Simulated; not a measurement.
## Ligand exchange: InH3 + CH2BrI → InH2I + CH3Br

Species: InH3 `[InH3]`, singlet; CH2BrI `BrCI`, singlet; InH2I `[InH2][I]`, singlet; CH3Br (bromomethane) `CBr`, singlet. The partners trade H for I: In–H and C–I bonds give way to In–I and C–H.

Shapes, held fixed at every level: PBE0-D4/def2-TZVP. Programs: an electronic-structure code. The zero-point and thermal change to 298 K, harmonic and unscaled (PBE0-D4/def2-TZVP), is +13.4 kJ/mol.

```csv
level,kind,ΔH(298 K) (kJ/mol),less CCSD(T)/def2-TZVPP,core time (sum over the molecules)
HF/def2-TZVPP,Hartree–Fock,-235.6,-32.9,–
PBE0-D4/def2-TZVPP,global hybrid,-208.5,-5.8,13 s
r2SCAN0-D4/def2-TZVPP,global hybrid,-217.1,-14.4,21 s
wB97X-V/def2-TZVPP,range-separated hybrid,-206.2,-3.5,32 s
CCSD(T)/def2-SVP,coupled cluster or CI,-218.1,-15.4,11 s
CCSD/def2-SVP,coupled cluster or CI,-222.1,-19.4,–
CCSD(T)/def2-TZVPP,coupled cluster or CI,-202.7,0.0,72 s
```

The highest level, CCSD(T)/def2-TZVPP, gives ΔH(298 K) = -202.7 kJ/mol; the levels span -235.6 to -202.7. The column of differences is taken from that level and isn't an error. No measured value is set beside it here. For atoms past krypton def2 sets carry core potentials with scalar relativity. Relativity is left out for Br. Outer-core shells of Br, I, In are correlated in most correlated rows, in sets that cover them unevenly. CCSD(T)/def2-TZVPP lies outside the range of all other levels here, so it shouldn't be taken on trust. Core time is wall time times threads, on shared x86 and Arm servers, and rough.

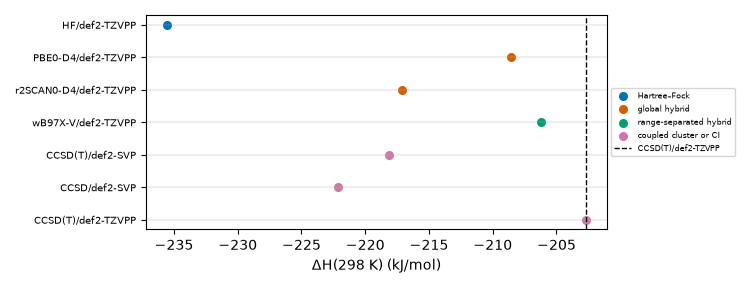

The values of the table, level by level.

Timing: 24 timed runs behind this (inputs of 4 to 5 atoms) needed 0.6 to 32 s of wall time each (median 3.2 s), on 2 threads (processor not recorded). Of these: CCSD(T)/def2-SVP single point (4 runs), 0.6 to 2.2 s each; r2SCAN0-D4/def2-TZVPP single point (4 runs), 2.3 to 2.9 s each; wB97X-V/def2-TZVPP single point (4 runs), 3.5 to 4.5 s each; PBE0-D4/def2-TZVP vibrational analysis (4 runs), 18 to 32 s each. Each time covers all that its run computed. The program was a development build.
